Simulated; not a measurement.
WH3OF5: several calculations on one system

### Relaxation

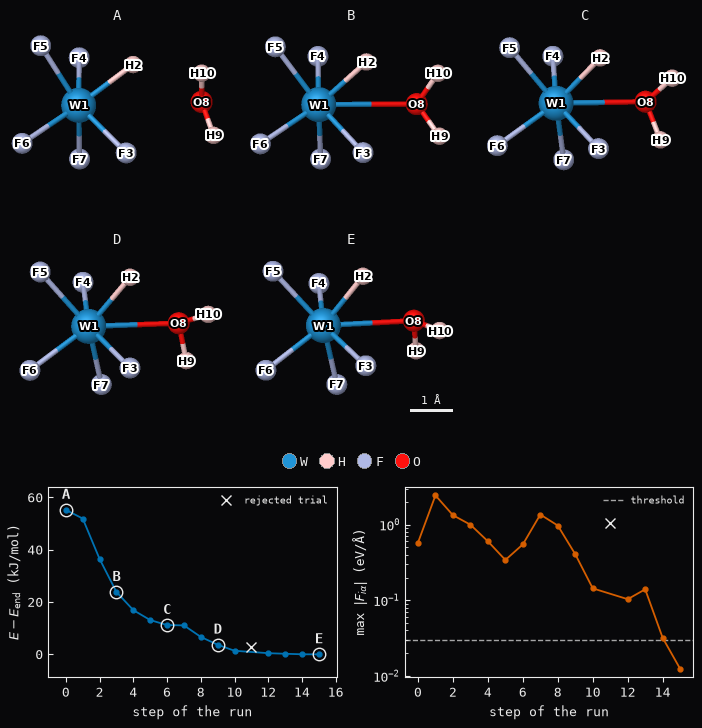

Frames of a relaxation of WH3OF5, marked on the history of the run. A ball-and-stick model, seen at a tilt.

The run was meant to prepare an end point of a later path (reaction) calculation, from a guessed geometry; whether the relaxed structure still is that end point isn't judged here.

These are results of RKS B3LYP/def2-SVP, not measurements. Settings: no spin polarisation; force threshold 0.03 eV/Å; at most 50 steps.

### Describe the path.

The atom that moves furthest after the best rigid fit is H9 (1.14 Å). By element the largest moves are H 1.14 Å, O 0.61 Å, F 0.57 Å, W 0.27 Å. Among the contacts that change: W1–O8 3.126 → 2.301 Å, W1–H9 3.362 → 2.702 Å, W1–H10 3.068 → 2.788 Å, W1–F7 1.862 → 1.911 Å. New bonds form, among them: W1–O8 (3.13 → 2.30 Å). Among the angles between lasting bonds that change: F3–W1–F4 140.2° → 150.3°, F4–W1–F6 133.4° → 124.5°, H2–W1–F4 83.5° → 91.9°. Over 14 accepted moves (15 points after the start) the energy falls by 55.3 kJ/mol. Largest force component: 0.58 eV/Å at the start, 0.012 eV/Å at the end. The line search rejected the trial step at point 11 of the run, counted from 0. The run took 45 s on 4 threads of Arm Neoverse V2, with other jobs on the host, peak memory 0.35 GiB. From step 0 to 3: O8 moves most (0.47 Å), energy −31.4 kJ/mol. From step 3 to 6: H9 moves most (0.38 Å), energy −12.6 kJ/mol. From step 6 to 9: H9 moves most (0.40 Å), energy −7.52 kJ/mol. From step 9 to 15: H10 moves most (0.39 Å), energy −3.68 kJ/mol.

```json
{"step": "0", "E − E(0), kJ/mol": "0.00", "largest force component, eV/Å": "0.5789", "note": ""}
{"step": "1", "E − E(0), kJ/mol": "-3.34", "largest force component, eV/Å": "2.4332", "note": ""}
{"step": "2", "E − E(0), kJ/mol": "-18.79", "largest force component, eV/Å": "1.3336", "note": ""}
{"step": "3", "E − E(0), kJ/mol": "-31.44", "largest force component, eV/Å": "0.9988", "note": ""}
{"step": "4", "E − E(0), kJ/mol": "-38.36", "largest force component, eV/Å": "0.6029", "note": ""}
{"step": "5", "E − E(0), kJ/mol": "-42.15", "largest force component, eV/Å": "0.3414", "note": ""}
{"step": "6", "E − E(0), kJ/mol": "-44.07", "largest force component, eV/Å": "0.5488", "note": ""}
{"step": "7", "E − E(0), kJ/mol": "-44.18", "largest force component, eV/Å": "1.3604", "note": ""}
{"step": "8", "E − E(0), kJ/mol": "-48.59", "largest force component, eV/Å": "0.9726", "note": ""}
{"step": "9", "E − E(0), kJ/mol": "-51.59", "largest force component, eV/Å": "0.4065", "note": ""}
{"step": "10", "E − E(0), kJ/mol": "-53.90", "largest force component, eV/Å": "0.1440", "note": ""}
{"step": "11", "E − E(0), kJ/mol": "-52.60", "largest force component, eV/Å": "1.0436", "note": "rejected"}
{"step": "12", "E − E(0), kJ/mol": "-54.82", "largest force component, eV/Å": "0.1036", "note": ""}
{"step": "13", "E − E(0), kJ/mol": "-55.04", "largest force component, eV/Å": "0.1399", "note": ""}
{"step": "14", "E − E(0), kJ/mol": "-55.24", "largest force component, eV/Å": "0.0320", "note": ""}
{"step": "15", "E − E(0), kJ/mol": "-55.27", "largest force component, eV/Å": "0.0125", "note": ""}
```

### Relaxation

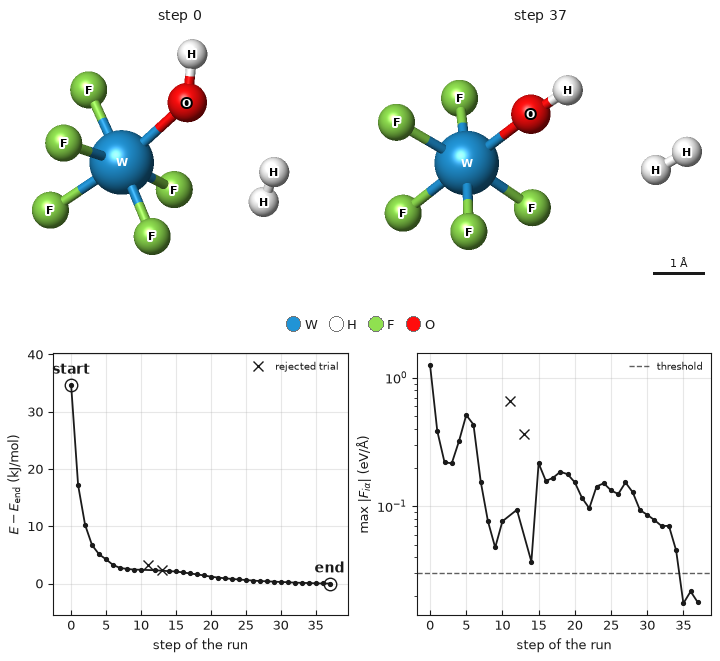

First and last geometry of a relaxation of WH3OF5, with the history of the run. Style: ball-and-stick. Shown at a tilt.

The run was meant to prepare an end point of a later path (reaction) calculation, from a guessed geometry; whether the relaxed structure still is that end point isn't judged here.

All numbers below come from RKS B3LYP/def2-SVP. Settings: no spin polarisation; force threshold 0.03 eV/Å; at most 50 steps.

Question: Did the run converge, and what did it change?

Answer: It converged. Over 35 accepted moves (37 points after the start) the energy falls by 34.7 kJ/mol. Largest force component: 1.3 eV/Å at the start, 0.018 eV/Å at the end. The line search rejected the trial steps at points 11, 13 of the run, counted from 0. The largest move after the best rigid fit is that of an H atom, 1.32 Å. By element the largest moves are H 1.32 Å, F 0.97 Å, O 0.50 Å, W 0.32 Å. Near-neighbour distances that change, for instance: H–W 2.935 → 3.805 Å, O–W 1.900 → 1.835 Å, H–H 0.716 → 0.761 Å, F–W 1.851 → 1.861 Å. Bond angles that change, for instance: W–O–H 135.7° → 174.3°, F–W–O 171.9° → 178.7°, F–W–O 87.3° → 92.1°.

Limits of the set-up: the start holds two separate molecules, 2.2 Å apart at their closest, whose relative position is a soft coordinate and is computed without a dispersion correction.

### Path

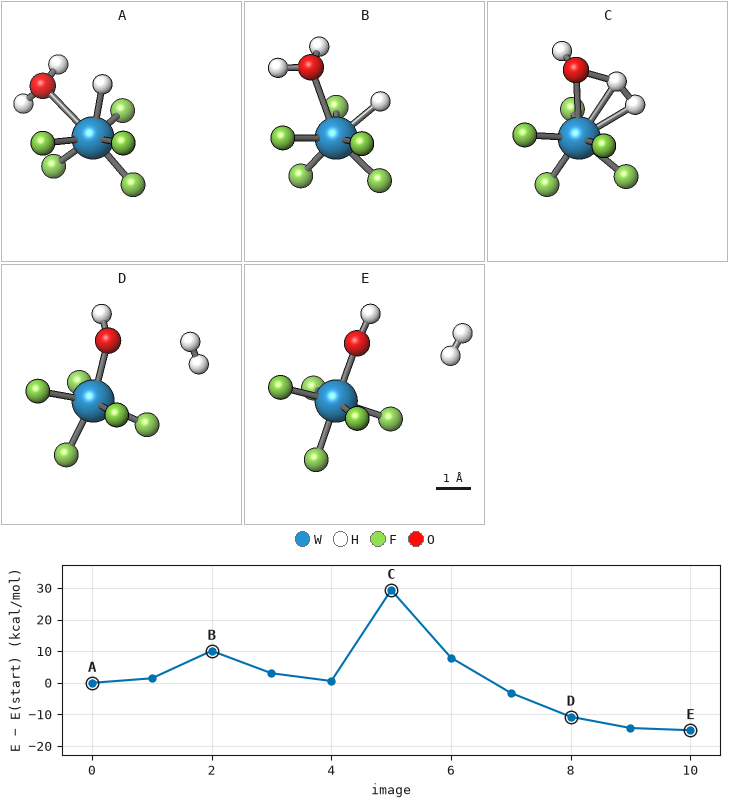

A nudged-elastic-band calculation for WH$_{3}$OF$_{5}$. Images are numbered from 0 (start) to 10 (end). Frames A to E are images 0, 2, 5, 8, 10. A ball-and-stick model, seen from a free direction.

Level of theory: RKS B3LYP/def2-SVP. Set-up: 9 movable images; climbing image; force threshold 0.05 eV/Å; iteration limit 60; starting path through a guess of the saddle point.

**Read off the barrier and say what moves.**

The path has more than one stage, and so few images may leave a stage unresolved. Breaking: H–O (0.97 → 3.40 Å), H–W (1.70 → 3.80 Å). Forming: H–H (2.39 → 0.76 Å). The energy climbs by 29.4 kcal/mol to image 5 and then falls by 44.4 kcal/mol, so the end point sits at −15.0 kcal/mol. The profile has 2 maxima (images 2, 5) with a dip at image 4 (+0.6 kcal/mol), so the process runs in steps. The band converged in 46 iterations. The largest component of the band force went from 41 to 0.035 eV/Å. The climbing image converged on the top of the path. Its vibrational analysis gives one imaginary mode (1118i cm⁻¹), as a transition state must have.
